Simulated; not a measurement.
# Layer-resolved density of states of Mo₂CO₂ MXene bilayer

The density of states of Mo₂CO₂ MXene bilayer, projected onto the atoms of each layer (PBE-D3(BJ), 18 × 18 k-points in the plane). Symbols along the top name the layers, the dashed line is the Fermi level. The brightest or darkest 1 % of values share one colour.

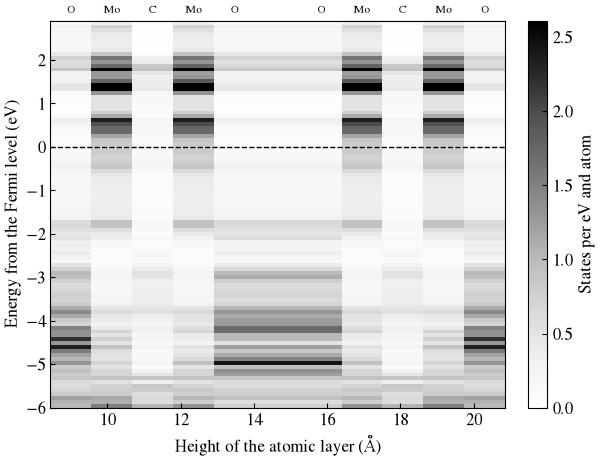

Within 1 eV of the Fermi level the Mo layers at 10.1, 12.4, 16.9 and 19.2 Å have the most states, 0.94 per eV and atom, and the C layers at 11.2 and 18.1 Å the fewest, 0.14. Only some of the empty bands were computed, so the map stops below the last of them and may lack states near its top. Whether such a sheet can be made isn't tested here.

Cost of the run (SCF, bands and DOS, PBE-D3(BJ), Mo2CO2, 10 atoms, k-mesh 18×18×1, cutoff 420 eV): 33 s of wall time on 4 threads of Intel Xeon Platinum 8488C (Sapphire Rapids), shared host.
